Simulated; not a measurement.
# LiF: single-point calculation

System: LiF (2 atoms in the cell).
Method: DFT, PBEsol, plane waves, PAW, no spin polarisation.

The structure was built on a prototype by a generator. The geometry comes from this level: r2SCAN. It belongs to a series of runs on one base structure; here: scf.n_extra_bands = 1. Figures and captions count atoms from 1; the log counts them from 0 in places.

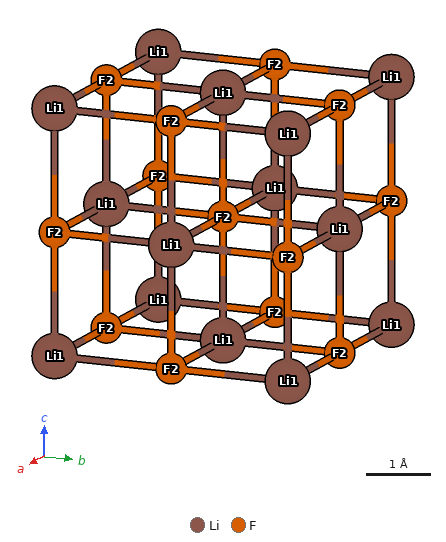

Fig. 1: The structure (ball-and-stick view of the cell 4 times as large as that of the calculation, set on its symmetry axes, seen slightly off an axis; atoms are numbered from 1 in the order of the input). An atom can appear more than once, as a periodic image. Near neighbours in the periodic cell (some may lie outside the picture): Li has 6 F at 1.99 Å; F has 6 Li at 1.99 Å.

## Input file
```yaml
crystal:
  lattice:
    - [0.0, 1.9948717406, 1.9948717406]
    - [1.9948717406, 0.0, 1.9948717406]
    - [1.9948717406, 1.9948717406, 0.0]
  atoms:
    - { symbol: Li, position: [0.0, 0.0, 0.0] }
    - { symbol: F, position: [0.5, 0.5, 0.5] }
kpoints:
  mp_grid: { grid: [8, 8, 8] }
hamiltonian:
  xc: pbesol
scf:
  occupations: { method: fixed }
  n_extra_bands: 1
output:
  forces: true
  stress: true
  eigenvalues: true
```

Hardware: 4 threads of Arm Neoverse N1, 112 GiB of memory available, shared host.

Launch command:
```bash
dft run input.yaml --threads 4 --pin off --max-ram 3686MiB --backend cpu --events-out ev --progress --plain --runs-dir out
```

## The program's output
```
scf.n_extra_bands = 1 over 5 filled bands (N_el = 10.0): the run solves 6 bands
Engine: dft, aarch64-unknown-linux-gnu
Pseudopotentials: kind: paw
Pseudopotential: Li, paw, valence charge 3, recommended cutoff 420 eV (normal), Li.paw
Pseudopotential: F, paw, valence charge 7, recommended cutoff 420 eV (normal), F.paw
Functional definition: PBEsol
  exchange = pbesol_x
  correlation = pbesol_c
Crystal: 2 atoms, lattice volume = 15.877 Å³
Basis set: ecut = 420 eV, 331 PW (Γ), exchange–correlation on 40×40×40 points (8 copies of the dense FFT grid, shifted against one another)
Bands: 6, of which v1, the nominal top of the filled ones, is band 5 counted from 1 (4 counted from 0)
Symmetry: 48 space group operations
Space group: Fm-3m (ITA 225), of the structure as read, at distance tolerance 2.5e-5 Å
k-points: 29 of 512
Non-local potential: Li, projectors of the file, l = 0: 3, l = 1: 2, l = 2: 1
Non-local potential: F, projectors of the file, l = 0: 2, l = 1: 2, l = 2: 1
PAW form: soft (Blöchl's): semilocal exchange-correlation on the pseudo side does not see the compensation charge
PAW frozen core: F, regenerated for the run's functional, and the local potential with it (the file was generated under x = pbe(κ = 0.804, μ = 0.2195149727645171), c = pbe(β = 0.06672455060314922))
PAW one-centre angular grid: Li, 110 points (default); XC on 64 Gauss nodes
PAW one-centre angular grid: F, 110 points (default); XC on 64 Gauss nodes
Initial density: superposition of atomic densities (neutral atoms: chi_scale 0, normalization atom), corrected by the library's trained network
Initial wavefunctions: pseudopotential atomic-orbital guess
Functional: x = pbesol(κ = 0.804, μ = 0.12345679012345678), c = pbesol(β = 0.046)
SCF iter   1: F=—  HF=-1006.564016 eV  |F-HF|=—  |Δ(HF+E_count)|=         —  Δρ=1.54e-2  dr2=2.30e-2  ethr=1.77e-3  ⟨swp⟩=3.9  Hψ=1190  notcnv=0
preconditioner: auto → none  [insulator: Δε(μ)=9.025 eV  Ē_g=18.122 eV  n_scr=0 (ndim 8)  ℏωp=26.4 eV  f_vac=0.000  ε∞_Penn≈3.1]
SCF iter   2: F=—  HF=-1006.557163 eV  |F-HF|=—  |Δ(HF+E_count)|=   6.85e-3  Δρ=6.09e-3  dr2=2.83e-3  ethr=2.30e-4  ⟨swp⟩=2.5  Hψ=530  notcnv=0
SCF iter   3: F=—  HF=-1006.556138 eV  |F-HF|=—  |Δ(HF+E_count)|=   1.02e-3  Δρ=7.82e-4  dr2=4.10e-5  ethr=2.83e-5  ⟨swp⟩=2.0  Hψ=295  notcnv=0
SCF iter   4: F=—  HF=-1006.556116 eV  |F-HF|=—  |Δ(HF+E_count)|=   2.18e-5  Δρ=8.31e-5  dr2=4.63e-7  ethr=4.10e-7  ⟨swp⟩=2.5  Hψ=318  notcnv=0
iter 5 did not close the SCF: its close was put off for the readings that it lacked (scf_convergence_deferred on its scf_iter line)
SCF iter   5: F=-1006.556117 eV  HF=-1006.556117 eV  |F-HF|=5.94e-10  |Δ(HF+E_count)|=   3.94e-7  Δρ=6.96e-6  dr2=4.05e-9  ethr=4.63e-9  ⟨swp⟩=2.5  Hψ=319  notcnv=0
SCF iter   6: F=-1006.556117 eV  HF=-1006.556117 eV  |F-HF|=4.35e-11  |Δ(HF+E_count)|=   2.18e-9  Δρ=8.03e-7  dr2=2.74e-11  ethr=4.05e-11  ⟨swp⟩=1.8  Hψ=558  notcnv=0
SCF 1 converged in 6 iterations: F = -1006.556117 eV  dr2 = 2.74e-11
  greatest PAW one-centre occupation: 1.000 electrons in one spin orbital (limit 2), on the Li atom at site 0 (counted from 0), in its partial waves of l = 0
```

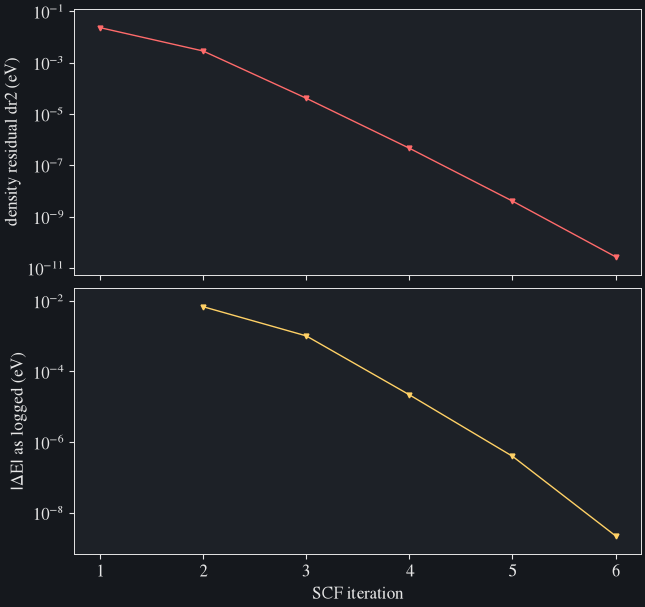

Fig. 2: Convergence of the self-consistent field: density residual dr2 and size of the energy change against the SCF iteration. The residual falls at every step.

```
SCF converged after 6 iterations
Free energy (F): -1006.556117 eV
Harris-Foulkes:  -1006.556117 eV  (|F-HF|=4.35e-11)
Internal energy: -1006.556117 eV  (E = F + TS)
E sigma→0 (E₀):  -1006.556117 eV
Fermi energy:    1.136347 eV
--- Per-component energies (eV) ---
  E_band       = -115.087480
  E_kinetic    = 230.160348
  E_local      = -630.913649  (includes V_loc(G=0)·N_el)
  E_nonlocal   = 40.867332
  E_hartree    = 219.663446
  E_xc         = -90.389610
  E_vxc        = -116.710626  (∫ρ·V_xc dr)
  E_paw        = -213.516710  (= ΣΔE_a)
  E_vpaw       = -77.820011  (= ΣTr[D̂ρ^β])
  E_aug_tail   = 0.002128  (compensation charges beyond the density's cutoff)
  E_ewald      = -562.471845
  E_core_change = 0.042443  (= ΣΔE_core)
  E_smearing   = -0.000000  (= −TS)
  E_closure    = 0.000000  (closes the sum)
  Σ components = -1006.556117   (vs F -1006.556117, Δ=0.00e0)
--- Forces (eV/Å), atoms counted from 1 ---
  atom   1  Li    -0.00000000    -0.00000000    -0.00000000
  atom   2  F      0.00000000    -0.00000000     0.00000000
  max |Σ_I F_I| component: 4.27e-29 eV/Å
--- Stress (GPa, compression-positive) ---
        1.001781      -0.000000      -0.000000
       -0.000000       1.001781       0.000000
        0.000000       0.000000       1.001781
  P = ⅓ Tr σ = 1.0018 GPa (10.018 kbar)
--- Band table (eV; the first three rows and the last of 29) ---
  k-point 0: bands = ["-39.0115", "-18.8012", "1.1363", "1.1363", "1.1363", "10.3090"]
  k-point 1: bands = ["-39.0010", "-18.7385", "0.6801", "1.0997", "1.0997", "10.7483"]
  k-point 2: bands = ["-38.9757", "-18.5814", "-0.3001", "1.0133", "1.0133", "11.5444"]
  k-point 28: bands = ["-38.9203", "-18.0794", "-1.0671", "-1.0671", "0.3032", "16.2244"]
```

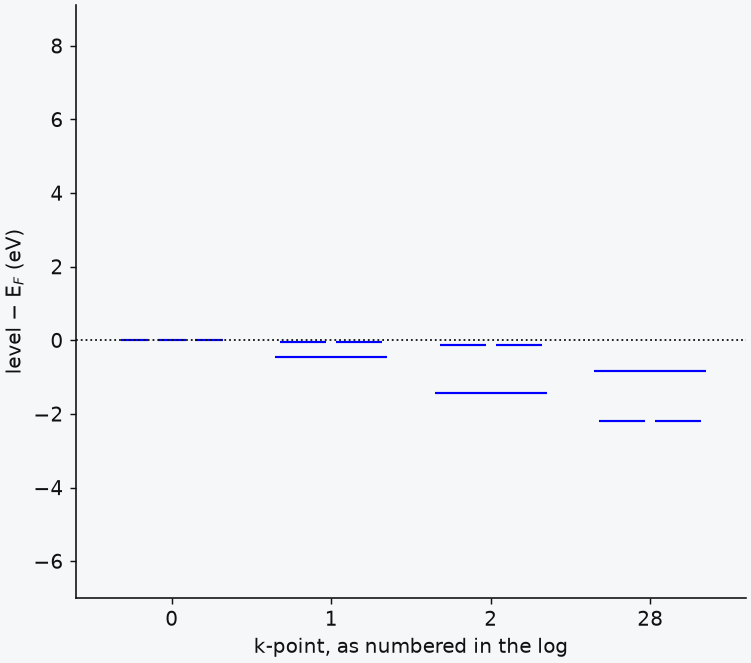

Fig. 3: Kohn–Sham levels near the Fermi level (dotted) at the few k-points that the log prints; levels within 0.02 eV of each other stand side by side. Among these points the highest filled and lowest empty levels are 9.17 eV apart, which is the gap on the mesh.

## Key numbers

- outcome: converged
- space group (tolerance 0.01 Å): Fm-3m (225)
- electrons treated: 10
- free energy: −1006.5561 eV
- Fermi energy: 1.136 eV
- gap on the k-point mesh: 9.17 eV
- pressure: 1.00 GPa
- largest force (length of the vector): under 0.001 eV/Å
- wall time: 0.57 s (CPU time 0.83 s)
- peak memory: 0.24 GiB

Settings chosen away from the usual ones: scf.n_extra_bands = 1.
